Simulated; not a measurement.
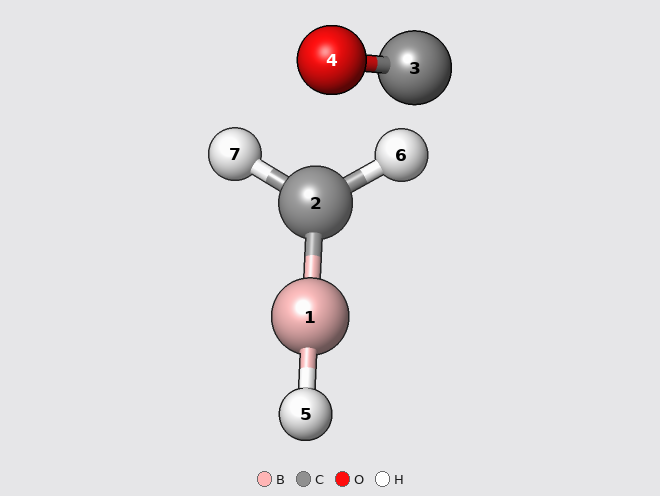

Atoms carry their numbers in the input. The geometry was computed by an optimisation with PBE-D4/def2-SVP. No frequency run is at hand to confirm it as a minimum.

Give the bond lengths.

| bond | length (Å) |
| --- | --- |
| B1–C2 | 1.391 |
| B1–H5 | 1.195 |
| C2–H6 | 1.104 |
| C2–H7 | 1.103 |
| C3–O4 | 1.143 |

The run behind this (7 atoms in its input) needed 17 s of wall time on 2 threads of Arm Neoverse V2. The host was shared with other jobs. The program was a development build.
